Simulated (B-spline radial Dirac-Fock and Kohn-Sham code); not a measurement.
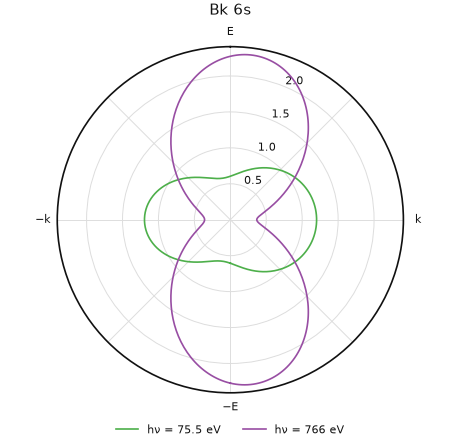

**Figure.** Angular distribution of photoelectrons from P1 (6s) in the plane of the polarisation E (up) and the photon direction k (right), relative to an isotropic one. The figure is for neutral Bk. The calculation used a Dirac–Hartree–Slater potential; 1 + βP₂(cos θ) + (δ + γ cos²θ) sin θ cos φ with E1 and E1–E2 terms (a B-spline radial atomic code). Open shells are averaged over j.

At 75.5 eV, β = −0.395, γ = 0.208 and δ = 0.003. At 766 eV, β = 1.274, γ = 0.533 and δ = 0.005. At 766 eV the emission 45° forward of E is 1.3 times that 45° backward, and the lobe peaks 8.0° from E towards k.
